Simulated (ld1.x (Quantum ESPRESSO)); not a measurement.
**Run report: As, pseudopotential generation**

Arsenic (As, Z = 33), core [Ar], reference valence 3d10 4s2 4p3, valence charge 15. Level asked for: PAW potential, revPBE, scalar-relativistic, made with ld1.x (Quantum ESPRESSO) 7.5.

The input:
```
 &input
   title='As', zed=33., rel=1, dft='REVPBE', iswitch=3,
   config='[Ar] 3d10 4s2 4p3',
   nld=3, rlderiv=1.70, eminld=-5.0, emaxld=5.0, deld=0.02
 /
 &inputp
   pseudotype=3, lpaw=.true., tm=.true., lloc=-2, rcloc=0.70,
   nlcc=.true., new_core_ps=.true.,
   which_augfun='PSQ', rmatch_augfun=0.55,
   file_pseudopw='As.UPF', file_wfcaegen='ae.wfc', file_wfcncgen='nc.wfc', file_beta='beta', file_chi='chi', file_wfcusgen='us.wfc'
 /
6
4S  1  0   2.00   0.00  1.10  1.50  0.0
4S  1  0   0.00  -0.45  1.10  1.50  0.0
4P  2  1   3.00   0.00  1.35  1.55  0.0
4P  2  1   0.00   1.60  1.35  1.55  0.0
3D  3  2  10.00   0.00  0.75  0.80  0.0
3D  3  2   0.00  -2.20  0.75  0.80  0.0
 &test
   configts(1)='3d10 4s2 4p3'
 /
```

Hardware: 1 CPU thread, shared host.

Launched with:
```bash
ld1.x < As.in > As.out
```

Output:
```
     Program LD1 v.7.5
     --------------------------- All-electron run ----------------------------

     As
     scalar relativistic calculation

     atomic number is 33.00
     dft =REVPBE   lsd =0 sic =0 latt =0  beta=0.20 tr2=1.0E-14
     Exchange-correlation= REVPBE
                           (   1   4   4   4   0   0   0)
     mesh =1209 r(mesh) =  99.83237 a.u. xmin = -7.00 dx = 0.01250
     1 Ry =  13.60569312 eV, c = 137.03599908

     n l     nl                  e(Ry)          e(Ha)          e(eV)
     1 0     1S 1( 2.00)      -861.4256      -430.7128    -11720.2919
     2 0     2S 1( 2.00)      -109.2830       -54.6415     -1486.8711
     2 1     2P 1( 6.00)       -95.8077       -47.9038     -1303.5300
     3 0     3S 1( 2.00)       -13.9920        -6.9960      -190.3708
     3 1     3P 1( 6.00)        -9.8250        -4.9125      -133.6756
     3 2     3D 1(10.00)        -2.9834        -1.4917       -40.5911
     4 0     4S 1( 2.00)        -1.0608        -0.5304       -14.4323
     4 1     4P 1( 3.00)        -0.3788        -0.1894        -5.1543

     final scf error:  8.2E-15 reached in  39 iterations

     Etot =   -4521.946516 Ry,   -2260.973258 Ha,  -61524.216621 eV

     Ekin =    4609.027880 Ry,    2304.513940 Ha,   62709.018931 eV
     Encl =  -10899.112628 Ry,   -5449.556314 Ha, -148289.981733 eV
     Eh   =    1935.692930 Ry,     967.846465 Ha,   26336.443988 eV
     Exc  =    -167.554698 Ry,     -83.777349 Ha,   -2279.697808 eV

     normalization and overlap integrals

     s(1S/1S) =  1.000000  <r> =   0.0455  <r2> =    0.0028  r(max) =   0.0296
     s(2S/2S) =  1.000000  <r> =   0.2027  <r2> =    0.0485  r(max) =   0.1701
     s(2P/2P) =  1.000000  <r> =   0.1772  <r2> =    0.0385  r(max) =   0.1358
     s(3S/3S) =  1.000000  <r> =   0.5981  <r2> =    0.4123  r(max) =   0.5239
     s(3P/3P) =  1.000000  <r> =   0.6171  <r2> =    0.4475  r(max) =   0.5239
     s(3D/3D) =  1.000000  <r> =   0.6781  <r2> =    0.5818  r(max) =   0.4800
     s(4S/4S) =  1.000000  <r> =   1.9422  <r2> =    4.3475  r(max) =   1.6136
     s(4P/4P) =  1.000000  <r> =   2.5545  <r2> =    7.7632  r(max) =   1.9957

     ------------------------ End of All-electron run ------------------------

     --------------------- Generating PAW atomic setup --------------------

      Generating local potential from pseudized AE potential:
      Matching radius rcloc =   0.7000
      Enforcing V''(0)=0 (lloc=-2)

      Local pseudo, rcloc= 0.707 Estimated cut-off energy=    62.23 Ry

      Computing core charge for nlcc:

       r > 0.28 : true rho core
      Core charge pseudized with two Bessel functions
      Integrated core pseudo-charge :  15.13
      Wfc-us  4S rcutus= 1.497  Estimated cut-off energy=    19.23 Ry
      Wfc-us  4S rcutus= 1.497  Estimated cut-off energy=    20.02 Ry
      Wfc-us  4P rcutus= 1.535  Estimated cut-off energy=    30.20 Ry
      Wfc-us  4P rcutus= 1.535  Estimated cut-off energy=    32.82 Ry
      Wfc-us  3D rcutus= 0.801  Estimated cut-off energy=   179.50 Ry
      Wfc-us  3D rcutus= 0.801  Estimated cut-off energy=   183.28 Ry

     Required augmentation: PSQ   radius:    0.550000

     Q pseudized with Bessel functions
     Expected ecutrho=    1304.6747 due to l1=  2   l2=  2

 %%%%%%%%%%%%%%%%%%%%%%%%%%%%%%%%%%%%%%%%%%%%%%%%%%%%%%%%%%%%%%%%%%%%%%%%%%%%%%
     Error in routine new_paw_hamiltonian (1):
     negative rho
 %%%%%%%%%%%%%%%%%%%%%%%%%%%%%%%%%%%%%%%%%%%%%%%%%%%%%%%%%%%%%%%%%%%%%%%%%%%%%%

     stopping ...
```

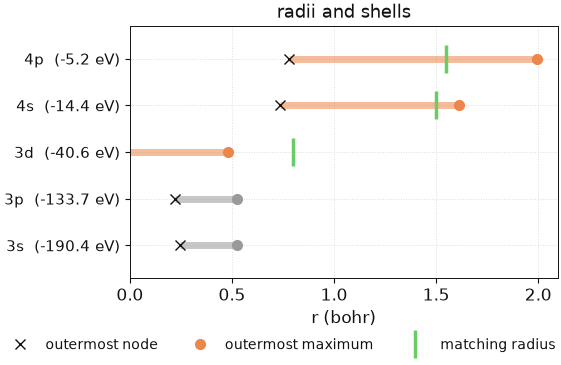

Figure 1. Outer shells of the all-electron reference atom: each bar runs from the outermost node (or the nucleus) to the outermost maximum of u(r); the tick is the radius chosen for the pseudo-wave. Shells without a tick have no pseudo-wave of their own. Levels, nodes and maxima are from ld1.x, scalar-relativistic.

- Radii against the shells: 3d: 0.80 bohr, outside the maximum; 4s: 1.50 bohr, between node and maximum; 4p: 1.55 bohr, between node and maximum.

Outcome:

| quantity | value |
| --- | --- |
| outcome | ended with an error |

Diagnosis:

The generator stopped with the message “new_paw_hamiltonian: negative rho”. In words: the spherical valence density built from the smooth waves and the augmentation charge turned negative at some radius.

Time and hardware: the calculation behind this lasted 0.18 s of wall time on one thread (processor not recorded).
